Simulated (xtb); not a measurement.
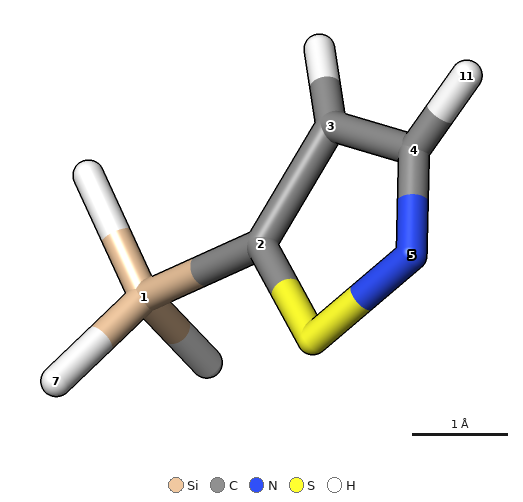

**Figure 1.** The starting structure (stick view, seen at a tilt; atoms are numbered from 1 in the order of the input). Bond lengths as drawn: C–C 1.42 to 1.46 Å, C–H 1.02 to 1.09 Å, C–N 1.30 Å, C–S 1.69 Å, C–Si 1.89 Å, H–Si 1.41 to 1.48 Å and N–S 1.52 Å.

## Geometry relaxation, with input and output: C₃H₅NSSi (part 1 of 3)

C₃H₅NSSi, SMILES [SiH3]c1ccns1, computed with GFN2-xTB (xtb 6.7.1).

## Log
```
* xtb version 6.7.1
   ID    Z sym.   atoms
    1   14 Si     1
    2    6 C      2-4
    3    7 N      5
    4   16 S      6
    5    1 H      7-11

           -------------------------------------------------
          |                Calculation Setup                |
           -------------------------------------------------

          program call               : xtb struc.xyz --gfn2 --ohess normal
          coordinate file            : struc.xyz
          omp threads                :                     1

           -------------------------------------------------
          |                 G F N 2 - x T B                 |
           -------------------------------------------------

      * Hamiltonian:
        H0-scaling (s, p, d)           1.850000    2.230000    2.230000
        zeta-weighting                 0.500000
      * Dispersion:
        s8                             2.700000
        a1                             0.520000
        a2                             5.000000
        s9                             5.000000
      * Repulsion:
        kExp                           1.500000    1.000000
        rExp                           1.000000
      * Coulomb:
        alpha                          2.000000
        third order                    shell-resolved
        anisotropic                    true
        a3                             3.000000
        a5                             4.000000
        cn-shift                       1.200000
        cn-exp                         4.000000
        max-rad                        5.000000

          ...................................................
          :                      SETUP                      :
          :.................................................:
          :  # basis functions                  41          :
          :  # atomic orbitals                  39          :
          :  # shells                           19          :
          :  # electrons                        32          :
          :  max. iterations                   250          :
          :  Hamiltonian                  GFN2-xTB          :
          :  restarted?                      false          :
          :  GBSA solvation                  false          :
          :  PC potential                    false          :
          :  electronic temp.          300.0000000     K    :
          :  accuracy                    1.0000000          :
          :  -> integral cutoff          0.2500000E+02      :
          :  -> integral neglect         0.1000000E-07      :
          :  -> SCF convergence          0.1000000E-05 Eh   :
          :  -> wf. convergence          0.1000000E-03 e    :
          :  Broyden damping             0.4000000          :
          :  net charge                          0          :
          :  unpaired electrons                  0          :
          ...................................................

 iter      E             dE          RMSdq      gap      omega  full diag
   1    -16.9502132 -0.169502E+02  0.542E+00    3.67       0.0  T
   2    -17.0224586 -0.722454E-01  0.282E+00    3.45       1.0  T
   3    -17.0251472 -0.268861E-02  0.194E+00    3.58       1.0  T
   4    -17.0331485 -0.800138E-02  0.986E-01    3.64       1.0  T
   5    -17.0322092  0.939351E-03  0.776E-01    3.57       1.0  T
   6    -17.0334028 -0.119357E-02  0.350E-01    3.63       1.0  T
   7    -17.0340187 -0.615913E-03  0.104E-01    3.61       1.0  T
   8    -17.0340373 -0.186053E-04  0.559E-02    3.60       1.0  T
   9    -17.0340406 -0.334766E-05  0.121E-02    3.60       2.5  T
  10    -17.0340409 -0.262082E-06  0.100E-02    3.60       3.0  T
  11    -17.0340410 -0.103460E-06  0.252E-03    3.60      12.0  T
  12    -17.0340410 -0.303553E-08  0.111E-03    3.60      27.2  T
  13    -17.0340410 -0.219073E-08  0.226E-04    3.60     133.4  T
  14    -17.0340410 -0.591953E-10  0.544E-05    3.60     554.5  T

   *** convergence criteria satisfied after 14 iterations ***

         #    Occupation            Energy/Eh            Energy/eV
      -------------------------------------------------------------
         1        2.0000           -0.7470840             -20.3292
       ...           ...                  ...                  ...
        10        2.0000           -0.4515005             -12.2860
        11        2.0000           -0.4432900             -12.0625
        12        2.0000           -0.4413670             -12.0102
        13        2.0000           -0.4208315             -11.4514
        14        2.0000           -0.4079687             -11.1014
        15        2.0000           -0.4066312             -11.0650
        16        2.0000           -0.3987648             -10.8509 (HOMO)
        17                         -0.2663057              -7.2465 (LUMO)
        18                         -0.2025677              -5.5121
        19                         -0.1956210              -5.3231
        20                         -0.1870874              -5.0909
        21                         -0.1756507              -4.7797
       ...                                ...                  ...
        39                          0.8703087              23.6823
      -------------------------------------------------------------
                  HL-Gap            0.1324591 Eh            3.6044 eV
             Fermi-level           -0.3325352 Eh           -9.0487 eV

 SCC (total)                   0 d,  0 h,  0 min,  0.054 sec
 SCC setup                      ...        0 min,  0.000 sec (  0.293%)
 Dispersion                     ...        0 min,  0.000 sec (  0.221%)
 classical contributions        ...        0 min,  0.000 sec (  0.062%)
 integral evaluation            ...        0 min,  0.004 sec (  6.989%)
 iterations                     ...        0 min,  0.035 sec ( 65.054%)
 molecular gradient             ...        0 min,  0.014 sec ( 26.850%)
 printout                       ...        0 min,  0.000 sec (  0.468%)

         :::::::::::::::::::::::::::::::::::::::::::::::::::::
         ::                     SUMMARY                     ::
         :::::::::::::::::::::::::::::::::::::::::::::::::::::
         :: total energy             -16.818776437381 Eh    ::
         :: gradient norm              0.163170226550 Eh/a0 ::
         :: HOMO-LUMO gap              3.604395470042 eV    ::
         ::.................................................::
         :: SCC energy               -17.034033095487 Eh    ::
         :: -> isotropic ES            0.018363699891 Eh    ::
         :: -> anisotropic ES          0.003604994745 Eh    ::
         :: -> anisotropic XC          0.010397461290 Eh    ::
         :: -> dispersion             -0.009250300400 Eh    ::
         :: repulsion energy           0.215256658106 Eh    ::
         :: add. restraining           0.000000000000 Eh    ::
         :: total charge              -0.000000000000 e     ::
         :::::::::::::::::::::::::::::::::::::::::::::::::::::

      -----------------------------------------------------------
     |                   =====================                   |
     |                        A N C O P T                        |
     |                   =====================                   |
     |               Approximate Normal Coordinate               |
     |                Rational Function Optimizer                |
      -----------------------------------------------------------
      -----------------------------------------------------------
     |                   =====================                   |
     |                        A N C O P T                        |
     |                   =====================                   |
     |               Approximate Normal Coordinate               |
     |                Rational Function Optimizer                |
      -----------------------------------------------------------

          ...................................................
          :                      SETUP                      :
          :.................................................:
          :   optimization level            normal          :
          :   max. optcycles                   200          :
          :   ANC micro-cycles                  20          :
          :   degrees of freedom                27          :
          :.................................................:
          :   RF solver                   davidson          :
          :   write xtbopt.log                true          :
          :   linear?                        false          :
          :   energy convergence         0.5000000E-05 Eh   :
          :   grad. convergence          0.1000000E-02 Eh/α :
          :   maxmium RF displ.          1.0000000          :
          :   Hlow (freq-cutoff)         0.1000000E-01      :
          :   Hmax (freq-cutoff)         5.0000000          :
          :   S6 in model hess.         20.0000000          :
          ...................................................

generating ANC from exact Hessian ...
Using Lindh-Hessian (1995)
 Shifting diagonal of input Hessian by    7.8476827199190791E-003
 Lowest  eigenvalues of input Hessian
    0.000000    0.000000    0.000000    0.000000    0.000000    0.000000
    0.010000    0.012687    0.014917    0.022602    0.024949    0.028379
    0.038034    0.044408    0.060411    0.077314    0.111657    0.128442
 Highest eigenvalues
    1.010738    1.311996    1.483216    1.677346    2.039740    2.312383

........................................................................
.............................. CYCLE    1 ..............................
........................................................................

 iter      E             dE          RMSdq      gap      omega  full diag
   1    -17.0340410 -0.170340E+02  0.280E-05    3.60       0.0  T
   2    -17.0340410 -0.318678E-11  0.923E-06    3.60    3266.6  T
   3    -17.0340410 -0.255795E-12  0.556E-06    3.60    5425.4  T
     SCC iter.                  ...        0 min,  0.008 sec
     gradient                   ...        0 min,  0.007 sec
 * total energy  :   -16.8187764 Eh     change       -0.4991563E-11 Eh
   gradient norm :     0.1631701 Eh/α   predicted     0.0000000E+00 (-100.00%)
   displ. norm   :     0.2755356 α      lambda       -0.3190119E-01
   maximum displ.:     0.1499585 α      in ANC's #15, #17, #13, ...

........................................................................
.............................. CYCLE    2 ..............................
........................................................................

 iter      E             dE          RMSdq      gap      omega  full diag
   1    -17.0483960 -0.170484E+02  0.795E-01    3.63       0.0  T
   2    -17.0487641 -0.368055E-03  0.560E-01    3.60       1.0  T
   3    -17.0486906  0.734278E-04  0.302E-01    3.63       1.0  T
   4    -17.0491083 -0.417699E-03  0.913E-02    3.61       1.0  T
   5    -17.0491415 -0.332007E-04  0.496E-02    3.62       1.0  T
   6    -17.0491511 -0.960633E-05  0.118E-02    3.62       2.6  T
   7    -17.0491514 -0.232827E-06  0.693E-03    3.62       4.4  T
   8    -17.0491514 -0.279355E-07  0.885E-04    3.62      34.1  T
   9    -17.0491514 -0.556554E-09  0.416E-04    3.62      72.5  T
     SCC iter.                  ...        0 min,  0.008 sec
     gradient                   ...        0 min,  0.006 sec
 * total energy  :   -16.8411941 Eh     change       -0.2241762E-01 Eh
   gradient norm :     0.0813032 Eh/α   predicted    -0.1716157E-01 ( -23.45%)
   displ. norm   :     0.2150722 α      lambda       -0.1101632E-01
   maximum displ.:     0.0885934 α      in ANC's #17, #15, #7, ...

........................................................................
.............................. CYCLE    3 ..............................
........................................................................

 iter      E             dE          RMSdq      gap      omega  full diag
   1    -17.0548990 -0.170549E+02  0.683E-01    3.57       0.0  T
   2    -17.0551749 -0.275956E-03  0.452E-01    3.50       1.0  T
   3    -17.0551145  0.603852E-04  0.254E-01    3.57       1.0  T
   4    -17.0553760 -0.261411E-03  0.769E-02    3.53       1.0  T
   5    -17.0553868 -0.108609E-04  0.456E-02    3.53       1.0  T
   6    -17.0553969 -0.100470E-04  0.123E-02    3.53       2.4  T
   7    -17.0553970 -0.169363E-06  0.619E-03    3.53       4.9  T
   8    -17.0553971 -0.343657E-07  0.221E-03    3.53      13.7  T
   9    -17.0553971 -0.227258E-07  0.570E-04    3.53      52.9  T
  10    -17.0553971 -0.473793E-09  0.312E-04    3.53      96.6  T
     SCC iter.                  ...        0 min,  0.008 sec
     gradient                   ...        0 min,  0.006 sec
 * total energy  :   -16.8473269 Eh     change       -0.6132849E-02 Eh
   gradient norm :     0.0236634 Eh/α   predicted    -0.5762940E-02 (  -6.03%)
   displ. norm   :     0.0667401 α      lambda       -0.6236129E-03
   maximum displ.:     0.0310527 α      in ANC's #4, #5, #7, ...

........................................................................
.............................. CYCLE    4 ..............................
........................................................................

 iter      E             dE          RMSdq      gap      omega  full diag
   1    -17.0537102 -0.170537E+02  0.180E-01    3.51       0.0  T
   2    -17.0537247 -0.145189E-04  0.109E-01    3.50       1.0  T
   3    -17.0537176  0.705772E-05  0.664E-02    3.51       1.0  T
   4    -17.0537307 -0.130975E-04  0.206E-02    3.50       1.5  T
   5    -17.0537309 -0.170184E-06  0.116E-02    3.51       2.6  T
   6    -17.0537315 -0.601606E-06  0.479E-03    3.51       6.3  T
   7    -17.0537316 -0.918472E-07  0.168E-03    3.51      18.0  T
   8    -17.0537316 -0.131924E-08  0.381E-04    3.51      79.0  T
   9    -17.0537316 -0.235190E-10  0.242E-04    3.51     124.8  T
     SCC iter.                  ...        0 min,  0.008 sec
     gradient                   ...        0 min,  0.006 sec
 * total energy  :   -16.8477456 Eh     change       -0.4186598E-03 Eh
   gradient norm :     0.0122630 Eh/α   predicted    -0.3131950E-03 ( -25.19%)
   displ. norm   :     0.0367920 α      lambda       -0.2254674E-03
   maximum displ.:     0.0172753 α      in ANC's #3, #15, #7, ...

........................................................................
.............................. CYCLE    5 ..............................
........................................................................

 iter      E             dE          RMSdq      gap      omega  full diag
   1    -17.0530340 -0.170530E+02  0.964E-02    3.50       0.0  T
   2    -17.0530432 -0.927462E-05  0.528E-02    3.50       1.0  T
   3    -17.0530437 -0.497345E-06  0.342E-02    3.50       1.0  T
   4    -17.0530462 -0.248038E-05  0.130E-02    3.50       2.3  T
   5    -17.0530464 -0.152114E-06  0.526E-03    3.50       5.7  T
   6    -17.0530464  0.184763E-07  0.276E-03    3.50      10.9  T
   7    -17.0530464 -0.555550E-07  0.129E-03    3.50      23.5  T
   8    -17.0530464 -0.314220E-08  0.284E-04    3.50     106.1  T
   9    -17.0530464 -0.226606E-09  0.151E-04    3.50     200.2  T
     SCC iter.                  ...        0 min,  0.008 sec
     gradient                   ...        0 min,  0.006 sec
 * total energy  :   -16.8478817 Eh     change       -0.1361135E-03 Eh
   gradient norm :     0.0044861 Eh/α   predicted    -0.1128866E-03 ( -17.06%)
   displ. norm   :     0.0190748 α      lambda       -0.3667722E-04
   maximum displ.:     0.0114872 α      in ANC's #2, #1, #9, ...
```

Time and hardware: the xtb run behind this (11 atoms in its input) took 1.4 s of wall time on one thread of Intel Xeon at 2.5 GHz (Skylake/Cascade Lake). Command: `xtb struc.xyz --gfn2 --ohess normal > out.txt 2> xtb.err`. The host was shared with other jobs, which can slow a run.
